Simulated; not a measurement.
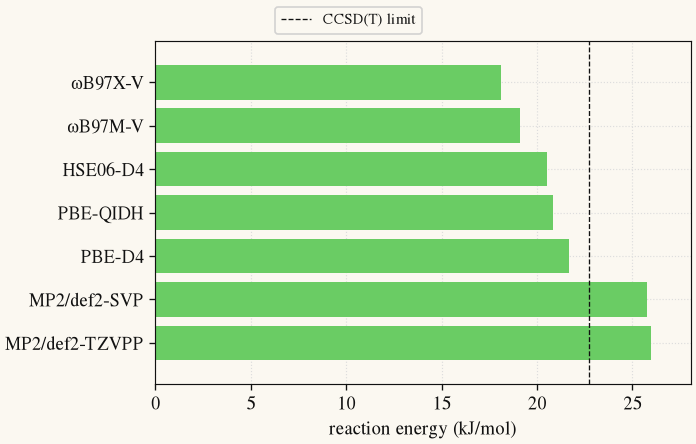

Electronic reaction energy of CH₆B₃I (BBCBI) + CH₄ (C) → CH₄BI (CBI) + CH₆B₂ (BBC) (SMILES in brackets) at several levels (functionals in def2-TZVPP unless a basis is named), isolated molecules at PBE0-D4 triple-zeta geometries, minima by their frequencies, no zero-point or thermal terms. The line is frozen-core CCSD(T) at the basis limit (MP2 extrapolated from triple and quadruple zeta, plus CCSD(T) less MP2 in a smaller set). PBE-QIDH holds a correlation term that converges slowly with the basis, so part of the distance to the limit is basis error. No dispersion term is added to PBE-QIDH. The distance of MP2/def2-SVP and MP2/def2-TZVPP to the limit includes basis error. Core potentials past Kr.

### What do zero-point energy and temperature add?

Zero-point change −1.0 kJ/mol; at 298.15 K and 1 bar the CCSD(T) limit plus thermal terms gives an enthalpy of reaction of 20.8 and a free energy of 9.6 kJ/mol (harmonic PBE0-D4 modes, ideal gas).

### What range do the values span, the line included?

From 18.1 kJ/mol (ωB97X-V) to 26.0 kJ/mol (MP2/def2-TZVPP).

Known limits of this run: outer-core shells are correlated without core-valence functions, which makes the correlated values less sure; spin-orbit coupling is left out, and with I it can shift these values; one conformer of each flexible molecule.
